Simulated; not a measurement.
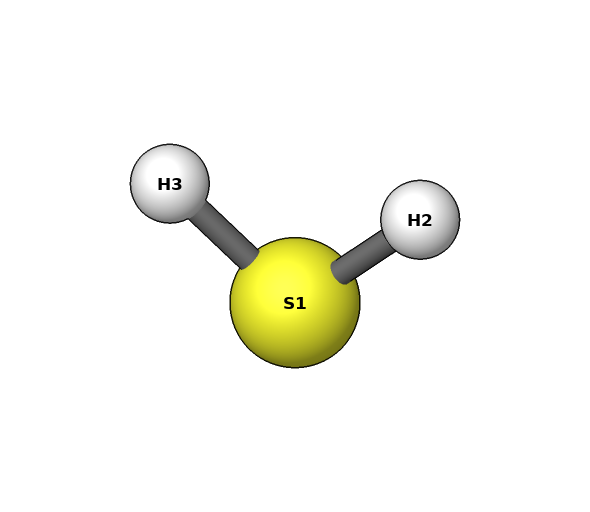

The questions are on Mulliken charges. The computed structure is the end point of a PBE0-D4/def2-TZVP optimisation. No frequency run is at hand to confirm it as a minimum. Properties computed with RKS PBE0-D4/def2-TZVP.

Give the Mulliken charges atom by atom.

| atom | value (e) |
| --- | --- |
| S1 | −0.35 |
| H2 | 0.17 |
| H3 | 0.17 |

Mulliken values depend strongly on the basis set and can even reverse the polarity of a bond.

The PBE0-D4/def2-TZVP relaxation behind this (3 atoms in its input) took 0.3 s of wall time on 4 threads of Intel Xeon 6975P-C. The host was shared, so the time is rough. The program was a development build.
